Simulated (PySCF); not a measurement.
# C8H13ClO: what the fields show

Input

```
{"job": {"kind": "nmr", "xc": "PBE0", "basis": "pcSseg-1"}, "charge": 0, "multiplicity": 1}
C     -2.193760    -1.666400     0.732270
C     -2.090942    -0.367312     0.529555
C     -0.825691     0.414787     0.240999
C     -0.670311     1.492765     1.322313
C      0.418950    -0.483419     0.149267
C      1.689043     0.259271    -0.264559
C      2.849188    -0.713316    -0.442001
C     -1.057743     1.104602    -1.082480
O     -1.128693     2.265152    -1.304872
Cl    -1.301259    -0.046219    -2.410794
H     -1.354751    -2.338521     0.697386
H     -3.147946    -2.115928     0.948893
H     -2.976721     0.253846     0.579843
H      0.112053     2.196574     1.054413
H     -0.425596     1.026250     2.272903
H     -1.596954     2.050300     1.434684
H      0.575512    -0.949974     1.123593
H      0.228087    -1.271580    -0.580346
H      1.514894     0.789415    -1.203511
H      1.957647     0.997998     0.491616
H      3.754257    -0.180023    -0.721150
H      2.625632    -1.439264    -1.220451
H      3.040352    -1.252018     0.483637
```

Command:

```sh
OMP_NUM_THREADS=1 python probes_run.py task.json out
```

Geometry: GFN2-xTB.

These are results of PBE0/pcSseg-1, SCF density, gas phase, non-relativistic (PySCF 2.14.0), not measurements.

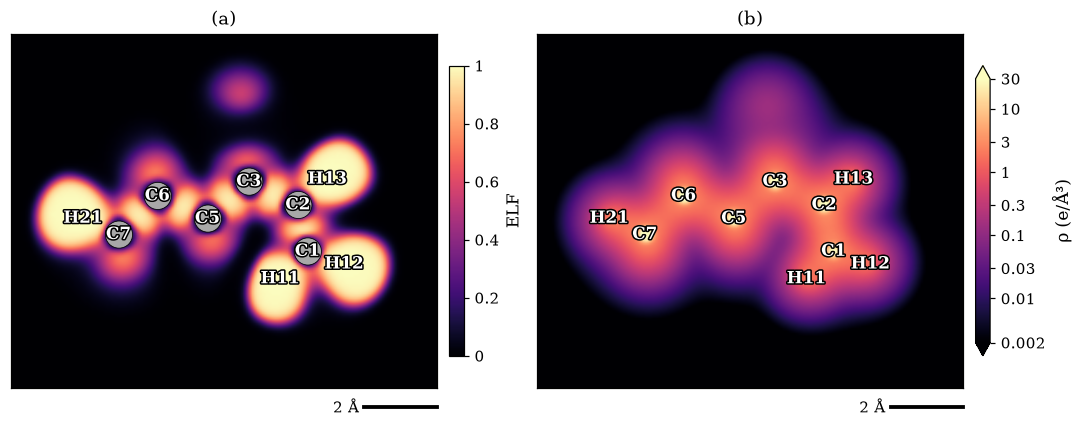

Figure 1. (a) electron localisation function; (b) total electron density on the plane of atoms C3, C5 and C6. Grey discs cover the atomic cores in the ELF map.

**Read the bonding off the picture.**

The plane passes through C and H nuclei.
C–C (1.32 Å): ρ is about 2.3 e/Å³ halfway; the ELF peaks at about 0.95 between the atoms: a multiple bond.
C–H (1.08 Å): ρ at the midpoint is about 2 e/Å³; the ELF climbs to about 1 towards the hydrogen, as it does in any bond to H (an ordinary covalent bond to hydrogen).
C–C (1.52 Å): the density is about 1.7 e/Å³ at the midpoint; the ELF peaks at about 0.95 between the atoms; a shared electron pair.

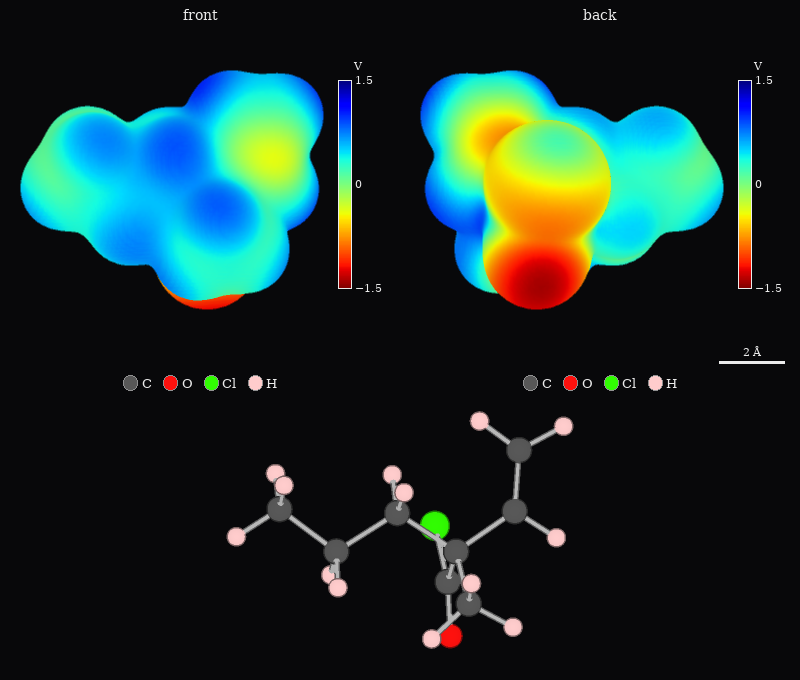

Figure 2. The molecular electrostatic potential painted on the density surface at 0.002 e/bohr³, seen from the front and from behind; the colour scale runs from red (negative) to blue (positive). The bare structure is drawn below in the same view.

**Where is the surface potential most negative and most positive?**

The most negative region (about −1.4 V) lies over O9, the most positive (about +1.0 V) over C8, H11, H12 and H13. Cl10 shows a σ-hole: about +0.2 V at the tip opposite its bond, against about −0.4 V on its flanks. O9 is a likely acceptor of a hydrogen bond.

**How polar is the molecule by this calculation?**

Its dipole moment is 3.00 D.

Timing: the PBE0/pcSseg-1 NMR shielding run behind this (23 atoms in its input) took 66 s of wall time on one thread of Arm Neoverse V2, with a peak memory of 1.1 GiB. The host was shared, so the time is rough.
